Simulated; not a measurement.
# ScCuS3: a trial structure relaxed

Aim: relax ScCuS3 from this start, cubic perovskite type (Pm-3m, No. 221), and see where it ends.

Computed with an electronic-structure code (DFT PBE, scalar-relativistic, plane waves, PAW, unless a step's input says otherwise).

### Step 1. The system as given

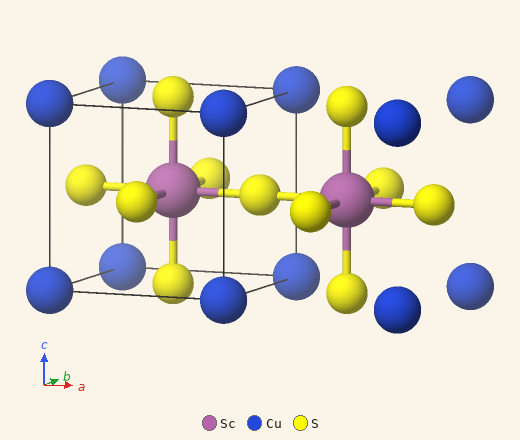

Start, viewed slightly off an axis; scandium pink, copper blue, sulfur yellow. 2×1×1 cells are drawn. Atoms on the faces are drawn again on the opposite ones.

Coordinates:

```xyz
5
Lattice="4.4857 0.0000 0.0000 0.0000 4.4857 0.0000 0.0000 0.0000 4.4857" Properties=species:S:1:pos:R:3 pbc="T T T"
Sc    2.2429    2.2429    2.2429
Cu    0.0000    0.0000    0.0000
S     0.0000    2.2429    2.2429
S     2.2429    0.0000    2.2429
S     2.2429    2.2429    0.0000
```

### Step 2. Probe: one point at the start

Input file input.yaml:

```yaml
crystal:
  lattice:
    - [4.4857182479, 0.0, 0.0]
    - [0.0, 4.4857182479, 0.0]
    - [0.0, 0.0, 4.4857182479]
  atoms:
    - { symbol: Sc, position: [0.5, 0.5, 0.5] }
    - { symbol: Cu, position: [0.0, 0.0, 0.0], spin: 1.0 }
    - { symbol: S, position: [0.0, 0.5, 0.5] }
    - { symbol: S, position: [0.5, 0.0, 0.5] }
    - { symbol: S, position: [0.5, 0.5, 0.0] }
basis:
  ecutwfc: 420
kpoints:
  mp_grid: { grid: [4, 4, 4] }
hamiltonian:
  xc: pbe
scf:
  occupations: { method: gaussian, width: 0.1 }
  lower_state_search: "off"
output:
  forces: true
  stress: true
  eigenvalues: true
  populations: true
magnetization:
  spin_polarized: true
```

Command:

```bash
$ dft run input.yaml --threads 1 --pin off --max-ram 2560MiB --backend cpu --events-out ev --progress --plain --runs-dir out
```

What it wrote (excerpt; [...] marks lines left out):

```text
Warning: RAYON_NUM_THREADS=1 ignored (pool sized by the plan → 1); use --threads N
[...]
Pseudopotentials: kind: paw
Pseudopotential: Sc, paw, valence charge 11, recommended cutoff 420 eV (normal), Sc.paw
Pseudopotential: Cu, paw, valence charge 19, recommended cutoff 420 eV (normal), Cu.paw
Pseudopotential: S, paw, valence charge 6, recommended cutoff 420 eV (normal), S.paw
Functional definition: PBE
[...]
Crystal: 5 atoms, lattice volume = 90.260 Å³
Basis set: ecut = 420 eV, 1791 PW (Γ), exchange–correlation on 60×60×60 points (8 copies of the dense FFT grid, shifted against one another)
Bands: 30, of which v1, the nominal top of the filled ones, is band 24 counted from 1 (23 counted from 0)
Symmetry: 48 space group operations
[...]
  atom   1  Sc     0.00000000    -0.00000000     0.00000000
  atom   2  Cu     0.00000000     0.00000000     0.00000000
  atom   3  S      0.00000000    -0.00000000    -0.00000000
  atom   4  S      0.00000000    -0.00000000    -0.00000000
  atom   5  S     -0.00000000     0.00000000     0.00000000
[...]
--- Stress (GPa, compression-positive) ---
       24.575305      -0.000000       0.000000
       -0.000000      24.575305       0.000000
        0.000000       0.000000      24.575305
  P = ⅓ Tr σ = 24.5753 GPa (245.753 kbar)
--- Band table (eV; the first three rows and the last of 20) ---
[...]
--- Löwdin populations: 5 sites ---
  site symbol       q [e]    m [muB]
     0     Sc     10.8098    -0.0475
     1     Cu     18.3042     0.0903
     2      S      6.2369     0.4745
     3      S      6.2369     0.4745
     4      S      6.2369     0.4745
  spilling = 0.003650 (of n_electrons = 48.000000)
```

Run time: 21 s. Hardware: 1 thread of Intel Xeon at 2.50GHz (Skylake/Cascade Lake), shared host; peak memory 0.41 GiB.

By site:

```csv
atom,moment in the atom's sphere (μB),Löwdin electrons
Sc1,-0.01,10.81
Cu2,0.12,18.30
S3,0.30,6.24
S4,0.30,6.24
S5,0.30,6.24
```

The Löwdin counts miss 0.18 of the 48 electrons, which the atomic orbitals do not span, so they are no charges.

From the probe: pressure 24.6 GPa, largest force 0.00 eV/Å, gap on this mesh none (metal). With stress or forces this large, a rough relaxation on a coarse mesh goes ahead of the careful one.

### Step 3. Rough relaxation on the coarse mesh

Input file input.yaml:

```yaml
crystal:
  lattice:
    - [4.4857182479, 0.0, 0.0]
    - [0.0, 4.4857182479, 0.0]
    - [0.0, 0.0, 4.4857182479]
  atoms:
    - { symbol: Sc, position: [0.5, 0.5, 0.5] }
    - { symbol: Cu, position: [0.0, 0.0, 0.0], spin: 0.13 }
    - { symbol: S, position: [0.0, 0.5, 0.5], spin: 0.32 }
    - { symbol: S, position: [0.5, 0.0, 0.5], spin: 0.32 }
    - { symbol: S, position: [0.5, 0.5, 0.0], spin: 0.32 }
basis:
  ecutwfc: 420
kpoints:
  mp_grid: { grid: [4, 4, 4] }
hamiltonian:
  xc: pbe
scf:
  occupations: { method: gaussian, width: 0.1 }
  lower_state_search: "off"
output:
  forces: true
  stress: true
  eigenvalues: true
  populations: true
magnetization:
  spin_polarized: true
relax:
  adjacent_minimum: "off"
  f_tol: 0.04
  max_steps: 70
  cell: { stress_tol: 0.4 }
```

Command:

```bash
$ dft run input.yaml --threads 1 --pin off --max-ram 2560MiB --backend cpu --events-out ev --progress --plain --runs-dir out
```

What it wrote:

```text
Warning: RAYON_NUM_THREADS=1 ignored (pool sized by the plan → 1); use --threads N
Engine: dft, x86_64-unknown-linux-gnu
[... 5 set-up lines as earlier in the session ...]
  parameter kappa = 0.804
  parameter beta = 0.06672455060314922
  exchange = pbe_x(kappa = kappa, mu = beta*pi^2/3)
  correlation = pbe_c(beta = beta)
Crystal: 5 atoms, lattice volume = 90.260 Å³
Basis set: ecut = 420 eV, 1791 PW (Γ), exchange–correlation on 60×60×60 points (8 copies of the dense FFT grid, shifted against one another)
Bands: 30, of which v1, the nominal top of the filled ones, is band 24 counted from 1 (23 counted from 0)
[... 1 set-up line as earlier in the session ...]
Space group: Pm-3m (ITA 221), of the structure as read, at distance tolerance 4.5e-5 Å
Magnetic group: BNS 221.92 (UNI 1594), of the structure as read, at distance tolerance 4.5e-5 Å
k-points: 10 of 64
Non-local potential: Sc, projectors of the file, l = 0: 3, l = 1: 2, l = 2: 3, l = 3: 1
Non-local potential: Cu, projectors of the file, l = 0: 3, l = 1: 2, l = 2: 3, l = 3: 1
Non-local potential: S, projectors of the file, l = 0: 2, l = 1: 2, l = 2: 2
PAW form: soft (Blöchl's): semilocal exchange-correlation on the pseudo side does not see the compensation charge
PAW one-centre angular grid: Sc, 590 points (default); XC on 64 Gauss nodes
PAW one-centre angular grid: Cu, 590 points (default); XC on 64 Gauss nodes
PAW one-centre angular grid: S, 110 points (default); XC on 64 Gauss nodes
Initial density: superposition of atomic densities (chi_scale 0.1, normalization cell, long waves kept (reshape's long-wave potential 0.00 eV rms))
Starting moments: Σ|m| = 1.09 μB on 4 of 5 sites
Initial wavefunctions: pseudopotential atomic-orbital guess
Functional: x = pbe(κ = 0.804, μ = 0.2195149727645171), c = pbe(β = 0.06672455060314922)
SCF iter   1: F=—  HF=-11476.401437 eV  |F-HF|=—  |Δ(HF+E_count)|=         —  Δρ=3.62e-1 (↑2.55e-1 ↓3.62e-1)  dr2=4.34e2  dr2_m=2.70e0  M=1.417 μB ∫|m|=1.419 μB  β_m=0.30  ethr=3.10e-3  ⟨swp⟩=6.9  Hψ=5267  notcnv=0  defer=2
automatic band count: the SCF goes on with 35 bands, as 30 were too few: the levels above may hold too much charge
preconditioner: auto → Kerker (q_TF=auto, 2.456 Å⁻¹)  [metal: Δε(μ)=0.006 eV  Ē_g=8.425 eV  σ=0.100 eV  W_gap=0.03  n_scr=26 (ndim 8)  ℏωp=22.1 eV  f_vac=0.000  D(μ)=23.46/eV (n_scr^D=460)]
spin=Collinear: Kerker preconditioning applied to the charge; magnetization (m = ρ↑ − ρ↓) channel mixes plain (no charge-response kernel on spin).
SCF iter   2: F=—  HF=-11489.901877 eV  |F-HF|=—  |Δ(HF+E_count)|=    1.35e1  Δρ=1.85e-1 (↑1.41e-1 ↓1.85e-1)  dr2=4.90e1  dr2_m=4.50e-1  M=0.842 μB ∫|m|=0.851 μB  β_m=0.30  ethr=3.10e-3  ⟨swp⟩=4.0  Hψ=2328  notcnv=0  defer=30
SCF iter   3: F=—  HF=-11469.966163 eV  |F-HF|=—  |Δ(HF+E_count)|=    1.99e1  Δρ=1.06e-1 (↑7.58e-2 ↓1.06e-1)  dr2=1.65e1  dr2_m=2.07e-1  M=0.934 μB ∫|m|=0.950 μB  β_m=0.30  ethr=3.10e-3  ⟨swp⟩=3.1  Hψ=1892  notcnv=0  defer=63
SCF iter   4: F=—  HF=-11467.906600 eV  |F-HF|=—  |Δ(HF+E_count)|=    2.06e0  Δρ=1.25e-1 (↑4.78e-2 ↓1.25e-1)  dr2=2.23e1  dr2_m=1.26e0  M=1.335 μB ∫|m|=1.368 μB  β_m=0.30  ethr=3.10e-3  ⟨swp⟩=3.8  Hψ=1790  notcnv=1  defer=76
SCF iter   5: F=—  HF=-11466.144979 eV  |F-HF|=—  |Δ(HF+E_count)|=    1.76e0  Δρ=4.96e-2 (↑1.14e-2 ↓4.96e-2)  dr2=2.43e0  dr2_m=3.46e-1  M=0.895 μB ∫|m|=0.917 μB  β_m=0.30  ethr=3.10e-3  ⟨swp⟩=3.0  Hψ=1723  notcnv=0  defer=56
SCF iter   6: F=—  HF=-11466.874202 eV  |F-HF|=—  |Δ(HF+E_count)|=   7.29e-1  Δρ=5.69e-2 (↑2.60e-2 ↓5.69e-2)  dr2=4.44e0  dr2_m=2.05e-1  M=0.807 μB ∫|m|=0.842 μB  β_m=0.30  ethr=3.10e-3  ⟨swp⟩=2.0  Hψ=1471  notcnv=0  defer=66
SCF iter   7: F=—  HF=-11466.109713 eV  |F-HF|=—  |Δ(HF+E_count)|=   7.64e-1  Δρ=3.27e-2 (↑1.25e-2 ↓3.27e-2)  dr2=1.75e0  dr2_m=9.03e-2  M=0.847 μB ∫|m|=0.886 μB  β_m=0.30  ethr=3.10e-3  ⟨swp⟩=2.0  Hψ=1218  notcnv=0  defer=68
SCF iter   8: F=—  HF=-11466.021686 eV  |F-HF|=—  |Δ(HF+E_count)|=   8.80e-2  Δρ=2.75e-2 (↑1.35e-2 ↓2.75e-2)  dr2=1.34e0  dr2_m=4.24e-2  M=0.891 μB ∫|m|=0.928 μB  β_m=0.30  ethr=3.10e-3  ⟨swp⟩=2.0  Hψ=963  notcnv=0  defer=69
SCF iter   9: F=—  HF=-11465.804610 eV  |F-HF|=—  |Δ(HF+E_count)|=   2.17e-1  Δρ=1.27e-2 (↑5.95e-3 ↓1.27e-2)  dr2=3.45e-1  dr2_m=1.10e-2  M=0.969 μB ∫|m|=1.002 μB  β_m=0.30  ethr=2.78e-3  ⟨swp⟩=2.0  Hψ=911  notcnv=0  defer=69
SCF iter  10: F=—  HF=-11465.824619 eV  |F-HF|=—  |Δ(HF+E_count)|=   2.00e-2  Δρ=1.41e-2 (↑8.57e-3 ↓1.41e-2)  dr2=4.40e-1  dr2_m=7.67e-3  M=1.004 μB ∫|m|=1.040 μB  β_m=0.30  ethr=7.19e-4  ⟨swp⟩=2.0  Hψ=952  notcnv=0  defer=69
SCF iter  11: F=—  HF=-11465.759610 eV  |F-HF|=—  |Δ(HF+E_count)|=   6.50e-2  Δρ=4.78e-3 (↑4.33e-3 ↓4.78e-3)  dr2=7.36e-2  dr2_m=2.18e-3  M=1.087 μB ∫|m|=1.122 μB  β_m=0.30  ethr=7.19e-4  ⟨swp⟩=2.1  Hψ=917  notcnv=0  defer=69
SCF iter  12: F=—  HF=-11465.758486 eV  |F-HF|=—  |Δ(HF+E_count)|=   1.12e-3  Δρ=4.19e-3 (↑4.19e-3 ↓4.12e-3)  dr2=5.78e-2  dr2_m=2.18e-3  M=1.131 μB ∫|m|=1.169 μB  β_m=1.00  ethr=1.53e-4  ⟨swp⟩=1.1  Hψ=863  notcnv=0  defer=66
SCF iter  13: F=—  HF=-11465.754316 eV  |F-HF|=—  |Δ(HF+E_count)|=   4.17e-3  Δρ=3.11e-3 (↑2.23e-3 ↓3.11e-3)  dr2=1.48e-3  dr2_m=5.74e-3  M=1.283 μB ∫|m|=1.327 μB  β_m=1.00  ethr=1.20e-4  ⟨swp⟩=2.0  Hψ=830  notcnv=0  defer=66
SCF iter  14: F=—  HF=-11465.756199 eV  |F-HF|=—  |Δ(HF+E_count)|=   1.88e-3  Δρ=1.07e-3 (↑9.91e-4 ↓1.07e-3)  dr2=1.44e-4  dr2_m=8.39e-4  M=1.368 μB ∫|m|=1.421 μB  β_m=0.30  ethr=3.08e-6  ⟨swp⟩=2.0  Hψ=1305  notcnv=0  defer=72
SCF iter  15: F=—  HF=-11465.756993 eV  |F-HF|=—  |Δ(HF+E_count)|=   7.94e-4  Δρ=9.46e-4 (↑8.89e-4 ↓9.46e-4)  dr2=1.75e-4  dr2_m=6.49e-4  M=1.383 μB ∫|m|=1.438 μB  β_m=0.30  ethr=2.99e-7  ⟨swp⟩=2.0  Hψ=1060  notcnv=0  defer=72
Mixer restart at iter 15: flushing history
spin-set hold released at iteration 15 (site moments' squared step at or under half its running peak, from the soft ceiling on): the magnetisation degrees of freedom join the quasi-Newton model from the next iteration; the mixer history was flushed
SCF iter  16: F=—  HF=-11465.757499 eV  |F-HF|=—  |Δ(HF+E_count)|=   5.06e-4  Δρ=8.50e-4 (↑7.79e-4 ↓8.50e-4)  dr2=8.22e-5  dr2_m=5.30e-4  M=1.397 μB ∫|m|=1.455 μB  β_m=0.65  ethr=2.99e-7  ⟨swp⟩=2.1  Hψ=969  notcnv=0  defer=72
SCF iter  17: F=—  HF=-11465.758697 eV  |F-HF|=—  |Δ(HF+E_count)|=   1.20e-3  Δρ=1.05e-3 (↑7.51e-4 ↓1.05e-3)  dr2=1.48e-3  dr2_m=1.75e-4  M=1.432 μB ∫|m|=1.497 μB  β_m=0.56  ethr=1.71e-7  ⟨swp⟩=2.5  Hψ=1154  notcnv=0  defer=72
SCF iter  18: F=—  HF=-11465.758680 eV  |F-HF|=—  |Δ(HF+E_count)|=   1.71e-5  Δρ=4.15e-4 (↑1.79e-4 ↓4.15e-4)  dr2=1.19e-4  dr2_m=5.08e-5  M=1.456 μB ∫|m|=1.527 μB  β_m=0.69  ethr=1.71e-7  ⟨swp⟩=2.1  Hψ=1130  notcnv=0  defer=72
SCF iter  19: F=—  HF=-11465.758711 eV  |F-HF|=—  |Δ(HF+E_count)|=   3.10e-5  Δρ=1.20e-4 (↑9.28e-5 ↓1.20e-4)  dr2=1.38e-5  dr2_m=5.45e-6  M=1.462 μB ∫|m|=1.535 μB  β_m=0.84  ethr=1.71e-7  ⟨swp⟩=2.0  Hψ=982  notcnv=0  defer=72
SCF iter  20: F=—  HF=-11465.758703 eV  |F-HF|=—  |Δ(HF+E_count)|=   8.32e-6  Δρ=9.87e-5 (↑5.09e-5 ↓9.87e-5)  dr2=1.35e-5  dr2_m=9.76e-7  M=1.466 μB ∫|m|=1.540 μB  β_m=0.88  ethr=2.87e-8  ⟨swp⟩=2.0  Hψ=986  notcnv=0  defer=72
SCF iter  21: F=—  HF=-11465.758701 eV  |F-HF|=—  |Δ(HF+E_count)|=   1.45e-6  Δρ=3.81e-6 (↑3.81e-6 ↓3.30e-6)  dr2=5.27e-8  dr2_m=2.85e-9  M=1.468 μB ∫|m|=1.542 μB  β_m=0.94  ethr=2.81e-8  ⟨swp⟩=2.1  Hψ=769  notcnv=0  defer=72
iter 22 did not close the SCF: its close was put off for a magnetic moment that had not settled (scf_convergence_deferred on its scf_iter line)
SCF iter  22: F=-11465.758701 eV  HF=-11465.758701 eV  |F-HF|=3.33e-9  |Δ(HF+E_count)|=   1.50e-8  Δρ=2.77e-6 (↑1.42e-6 ↓2.77e-6)  dr2=1.38e-8  dr2_m=7.10e-10  M=1.468 μB ∫|m|=1.542 μB  β_m=0.97  ethr=1.10e-10  ⟨swp⟩=8.4  Hψ=3299  notcnv=0
SCF iter  23: F=-11465.758701 eV  HF=-11465.758701 eV  |F-HF|=2.95e-10  |Δ(HF+E_count)|=   2.67e-9  Δρ=6.42e-7 (↑5.07e-7 ↓6.42e-7)  dr2=1.27e-9  dr2_m=8.94e-11  M=1.468 μB ∫|m|=1.542 μB  ethr=2.88e-11  ⟨swp⟩=1.4  Hψ=1692  notcnv=0
SCF 1 converged in 23 iterations: F = -11465.758701 eV  dr2 = 1.27e-9
relax step   1: F+E_penalty+E_count = -11465.75870124 eV  Δ(F+E_penalty+E_count) = +0.000e0 eV  max|allowed force component| = 1.985e-29 eV/Å  Δτ_max = 0.0000 Å  P = +24.575 GPa  Ω = 90.260 Å³  (23 SCF iters, dr2 threshold 1.00e-7 eV, accepted)
[... from here on, the SCF cycles and remarks between the steps are left out ...]
relax step   2: F+E_penalty+E_count = -11467.13481701 eV  Δ(F+E_penalty+E_count) = -1.376e0 eV  max|allowed force component| = 8.664e-30 eV/Å  Δτ_max = 0.0000 Å  P = +8.862 GPa  Ω = 104.115 Å³  energy of the carried Pulay correction = -2.675e-3 eV  (11 SCF iters, dr2 threshold 5.00e-7 eV, accepted)
relax step   3: F+E_penalty+E_count = -11467.45854394 eV  Δ(F+E_penalty+E_count) = -3.237e-1 eV  max|allowed force component| = 5.259e-29 eV/Å  Δτ_max = 0.0000 Å  P = +2.185 GPa  Ω = 113.953 Å³  energy of the carried Pulay correction = -4.356e-3 eV  (12 SCF iters, dr2 threshold 5.00e-7 eV, accepted)
relax step   4: F+E_penalty+E_count = -11467.48567662 eV  Δ(F+E_penalty+E_count) = -2.713e-2 eV  max|allowed force component| = 5.588e-30 eV/Å  Δτ_max = 0.0000 Å  P = +0.300 GPa  Ω = 117.587 Å³  energy of the carried Pulay correction = -4.938e-3 eV  (9 SCF iters, dr2 threshold 5.00e-7 eV, accepted)
relax step   5: F+E_penalty+E_count = -11467.49647131 eV  Δ(F+E_penalty+E_count) = -1.079e-2 eV  max|allowed force component| = 8.044e-30 eV/Å  Δτ_max = 0.0000 Å  P = +0.506 GPa  Ω = 117.587 Å³  stress off target by 5.06e-1 GPa  SCF on the basis re-selected at this cell (its energy is not comparable with the rows above)  (9 SCF iters)
relax step   6: F+E_penalty+E_count = -11467.49807651 eV  Δ(F+E_penalty+E_count) = -1.605e-3 eV  max|allowed force component| = 3.276e-29 eV/Å  Δτ_max = 0.0000 Å  P = +0.056 GPa  Ω = 118.599 Å³  energy of the carried Pulay correction = -1.573e-4 eV  (8 SCF iters, dr2 threshold 5.00e-7 eV, accepted)
relax step   7: F+E_penalty+E_count = -11467.49827222 eV  Δ(F+E_penalty+E_count) = -1.957e-4 eV  max|allowed force component| = 2.093e-29 eV/Å  Δτ_max = 0.0000 Å  P = +0.054 GPa  Ω = 118.599 Å³  stress off target by 5.36e-2 GPa  SCF on the basis re-selected at this cell (its energy is not comparable with the rows above)  (6 SCF iters)
basis re-selected at this cell: Δ(F+E_penalty+E_count) = -1.957e-4 eV, ΔP = -0.002 GPa vs the last step (what re-selecting the basis moved, of the pressure what is left beyond the Pulay correction that the steps carried, after the strain that the cell walked since its last selection, with what the two solves' SCF thresholds leave and, on support functions, any second-order correction that the steps lacked; it is no measure of the basis error at this ecutwfc). This SCF's stress stands 5.36e-2 GPa from its target on what of the cell is left free (relax.cell.stress_tol is 4.00e-1 GPa) and its largest allowed force component is 2.09e-29 eV/Å (relax.f_tol is 4.00e-2 eV/Å): within both
SCF converged after 6 iterations
Magnetization: 1.6311 μB (24.8156 up, 23.1844 down)
Absolute magnetization: 1.7867 μB (∫|ρ↑−ρ↓|, with the PAW one-centre terms)
Spin contamination: 0.0126 ħ² per cell (⟨S²⟩ above its minimum at these occupations)
Per-site moments (μB) at R_I (Å): [(-0.03139491107468123, 1.0133388681646285), (0.07518178881029104, 1.4330775706382193), (0.38073520337886985, 1.0133388681646285), (0.3807352033788696, 1.0133388681646285), (0.3807352033788694, 1.0133388681646285)]
Free energy (F): -11467.498272 eV
Harris-Foulkes:  -11467.498272 eV  (|F-HF|=2.88e-9)
Internal energy: -11467.479156 eV  (E = F + TS)
E sigma→0 (E₀):  -11467.488714 eV
Entropy (-TS):   -0.019116 eV (-3.823 meV/atom)
Fermi energy:    4.954698 eV
--- Per-component energies (eV) ---
  E_band       = -766.248309
  E_kinetic    = 878.712564
  E_local      = -7375.511473  (includes V_loc(G=0)·N_el)
  E_nonlocal   = 582.647686
  E_hartree    = 3135.247383
  E_xc         = -478.432134
  E_vxc        = -497.650255  (∫ρ·V_xc dr)
  E_paw        = -4441.864156  (= ΣΔE_a)
  E_vpaw       = -624.942833  (= ΣTr[D̂ρ^β])
  E_aug_tail   = 0.000261  (compensation charges beyond the density's cutoff)
  E_ewald      = -3768.279286
  E_smearing   = -0.019116  (= −TS)
  E_closure    = 0.000000  (closes the sum)
  Σ components = -11467.498272   (vs F -11467.498272, Δ=0.00e0)
--- Forces (eV/Å), atoms counted from 1 ---
  atom   1  Sc    -0.00000000    -0.00000000     0.00000000
  atom   2  Cu    -0.00000000    -0.00000000    -0.00000000
  atom   3  S      0.00000000    -0.00000000     0.00000000
  atom   4  S     -0.00000000     0.00000000    -0.00000000
  atom   5  S      0.00000000     0.00000000    -0.00000000
  max |Σ_I F_I| component: 2.16e-29 eV/Å
--- Stress (GPa, compression-positive) ---
        0.053643       0.000000       0.000000
        0.000000       0.053643       0.000000
        0.000000       0.000000       0.053643
  P = ⅓ Tr σ = 0.0536 GPa (0.536 kbar)
--- Band table (eV; the first three rows and the last of 20) ---
  k-point 0 ↑: bands = ["-105.9456", "-63.3833", "-63.3833", "-63.3833", "-43.4537", "-22.1436", "-22.1436", "-22.1436", "-7.7306", "-6.5070", "-6.5070", "1.8111", "1.8111", "1.8111", "3.7817", "3.7817", "3.7817", "3.7833", "3.7833", "3.9641", "3.9641", "3.9641", "4.6754", "4.6754", "4.6754", "5.1163", "7.1103", "7.1103", "7.1103", "8.6380", "8.6380", "11.7553", "11.7553", "12.0464", "12.6861"]
[... 3 lines left out ...]
--- Relaxed structure (5 steps of the walk, 5 accepted, 2 SCFs on fresh bases) ---
  F+E_penalty+E_count = -11467.49827222 eV   max|allowed force component| = 2.093e-29 eV/Å   (the final SCF, on the basis selected at the relaxed cell)
  cell:  # Å, volume = 118.5993 Å³
    - [4.913158148676987, -3.0493890786131233e-34, -1.4765462906968809e-33]
    - [-1.7333369499485123e-33, 4.913158148676987, 0.0]
    - [5.7777898331617076e-34, 0.0, 4.913158148676987]
  atoms:
    - { symbol: Sc, position: [0.5000000000000001, 0.5000000000000001, 0.5000000000000001] }
    - { symbol: Cu, position: [-4.901712275169157e-35, -3.8853672779805365e-37, -8.050257386023858e-37] }
    - { symbol: S, position: [3.103821458886549e-35, 0.5000000000000001, 0.5000000000000001] }
    - { symbol: S, position: [0.5000000000000001, -4.164890105872875e-37, 0.5000000000000001] }
    - { symbol: S, position: [0.5000000000000001, 0.5000000000000001, -3.57789217134388e-37] }
--- Löwdin populations: 5 sites ---
  site symbol       q [e]    m [muB]
     0     Sc     10.3974    -0.0804
     1     Cu     18.3209     0.0455
     2      S      6.3816     0.5575
     3      S      6.3816     0.5575
     4      S      6.3816     0.5575
  spilling = 0.002850 (of n_electrons = 48.000000)
```

Run time: 87 s. Hardware: 1 thread of Intel Xeon at 2.50GHz (Skylake/Cascade Lake), shared host; peak memory 0.47 GiB.

The steps of the relaxation:

| step | energy from step 1 (eV/cell) | largest force component (eV/Å) | pressure (GPa) | volume (Å³) |
| --- | --- | --- | --- | --- |
| 1 | 0.0000 | 0.0000 | 24.58 | 90.26 |
| 2 | -1.3761 | 0.0000 | 8.86 | 104.11 |
| 3 | -1.6998 | 0.0000 | 2.19 | 113.95 |
| 4 | -1.7270 | 0.0000 | 0.30 | 117.59 |
| 5 | -1.7378 | 0.0000 | 0.51 | 117.59 |
| 6 | -1.7394 | 0.0000 | 0.06 | 118.60 |
| 7 | -1.7396 | 0.0000 | 0.05 | 118.60 |

Step 1 is the start. Steps 5, 7 each repeat the geometry before them on a plane-wave basis chosen anew, so the energy can jump there without any move.

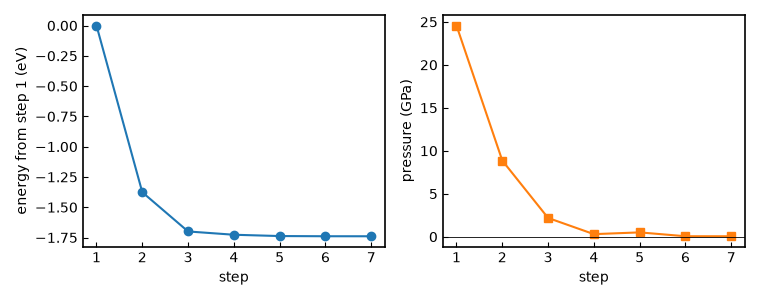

Energy and pressure along the relaxation.

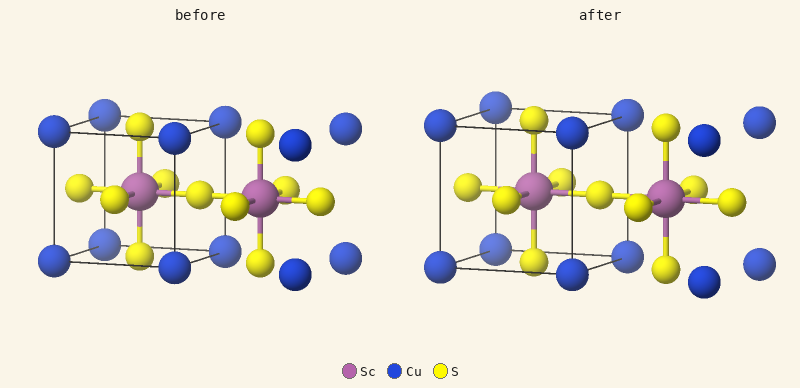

The structure before (left) and after (right) the relaxation, drawn at the same scale.

|  | before | after | change |
| --- | --- | --- | --- |
| a (Å) | 4.486 | 4.913 | +9.5 % |
| b (Å) | 4.486 | 4.913 | +9.5 % |
| c (Å) | 4.486 | 4.913 | +9.5 % |
| volume (Å³/atom) | 18.05 | 23.72 | +31.4 % |
| shortest distance (Å) | 2.243 | 2.457 | +9.5 % |
| space group (0.01 Å) | Pm-3m | Pm-3m | same |

Forces and stress were held to the start's 48 operations: a distortion of lower symmetry was not tested.

Site by site:

```csv
atom,moment in the atom's sphere (μB),Löwdin electrons
Sc1,-0.03,10.40
Cu2,0.08,18.32
S3,0.38,6.38
S4,0.38,6.38
S5,0.38,6.38
```

(Continued in part 2 of 3.)
